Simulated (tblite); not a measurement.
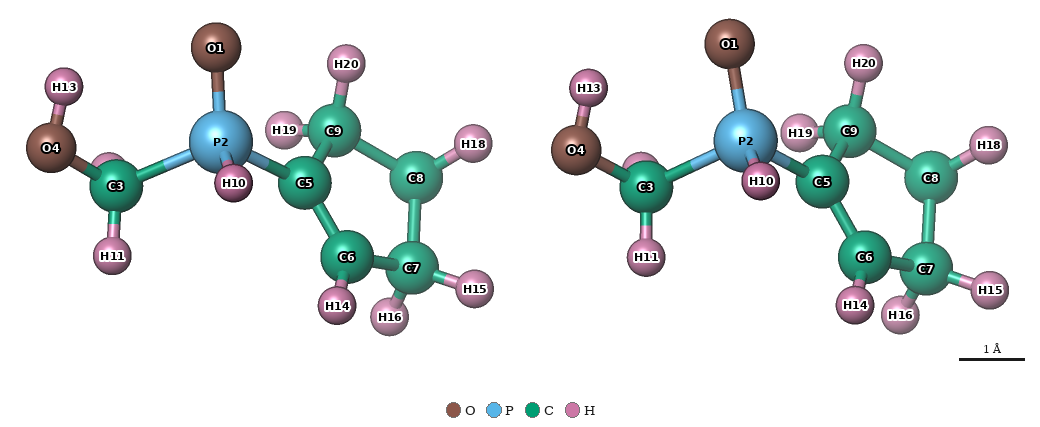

Two geometries of C6H11O2P, drawn at one scale. One is the start of a relaxation, the other its converged end. The picture is a ball-and-stick view, seen at a tilt.

These are results of GFN2-xTB geometry optimisation, gas phase in tblite, not measurements. 

### Which geometry has the lower energy?

The left one is the relaxed one. The largest move after the best rigid fit is that of an H atom, 0.23 Å. By element the largest moves are H 0.23 Å, C 0.17 Å, O 0.14 Å, P 0.11 Å. Some distances before and after: C–P 1.742 → 1.799 Å, O–P 1.519 → 1.468 Å, C–O 1.420 → 1.397 Å, C–C 1.347 → 1.328 Å. Among the angles between lasting bonds that change: C–P–C 100.3° → 108.4°, O–P–C 105.0° → 110.1°, C–P–H 107.9° → 103.3°. The energy falls by 0.275 eV in 60 geometry steps.
